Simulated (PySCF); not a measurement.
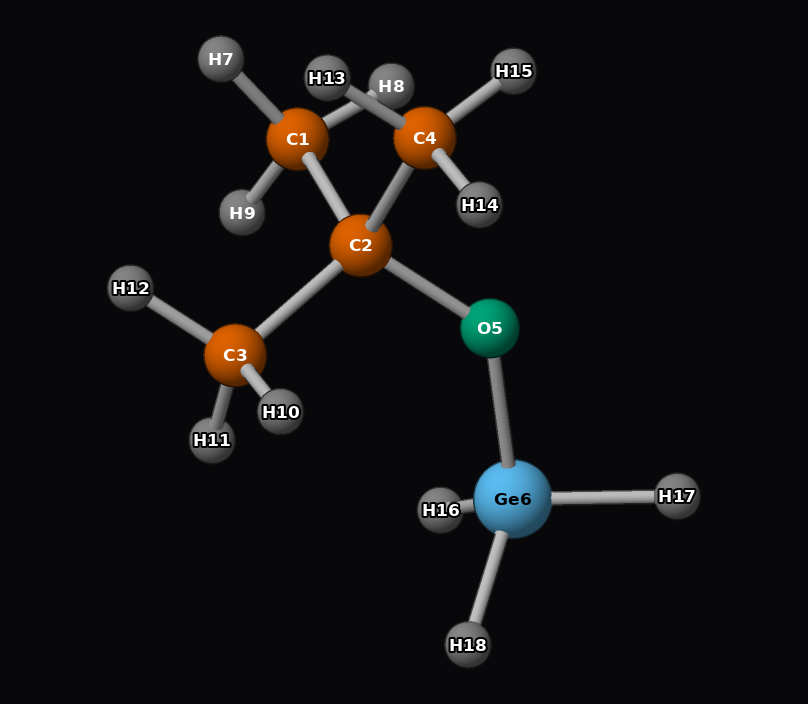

The questions are on isotropic NMR shieldings of the H atoms. Geometry: a frame of a GFN2-xTB molecular-dynamics simulation, not a minimum. Properties computed with GIAO PBE0/pcSseg-1 NMR shielding, non-relativistic, gas phase (PySCF 2.14.0).

List the isotropic NMR shieldings of the H atoms.

| atom | σ (ppm) |
| --- | --- |
| H7 | 30.65 |
| H8 | 31.08 |
| H9 | 30.87 |
| H10 | 31.11 |
| H11 | 30.78 |
| H12 | 29.97 |
| H13 | 29.42 |
| H14 | 29.60 |
| H15 | 29.90 |
| H16 | 25.46 |
| H17 | 27.51 |
| H18 | 27.40 |

Time and hardware: the PBE0/pcSseg-1 NMR shielding run behind this (18 atoms in its input) needed 59 s of wall time on one thread (processor not recorded).
